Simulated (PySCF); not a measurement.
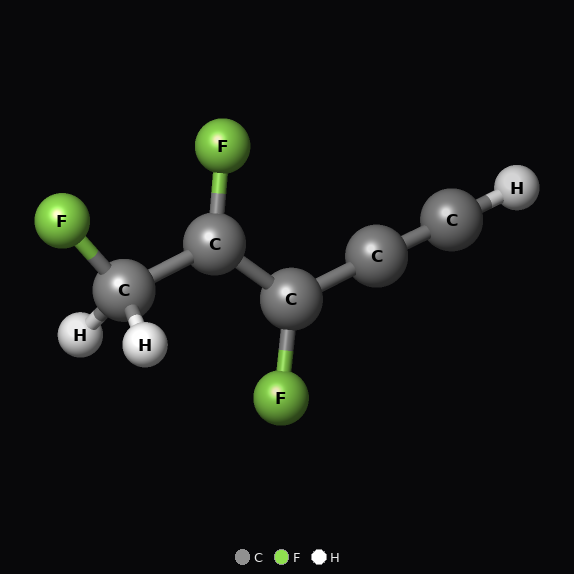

State: charge +1, doublet. Computed geometry: GFN2-xTB optimisation. No frequency run is at hand to confirm it as a minimum. Level of theory: UKS B3LYP, pcH-1 on C F H, non-relativistic (PySCF 2.14.0).

**Estimate the isotropic g value.**

2.00463.

**Give the ⟨S²⟩ of the determinant at this level.**

0.760.

Run time: the PySCF run behind this (11 atoms in its input) took 44 s of wall time on one thread of AMD EPYC 7B13, with a peak memory of 0.88 GiB. The host was shared with other jobs.
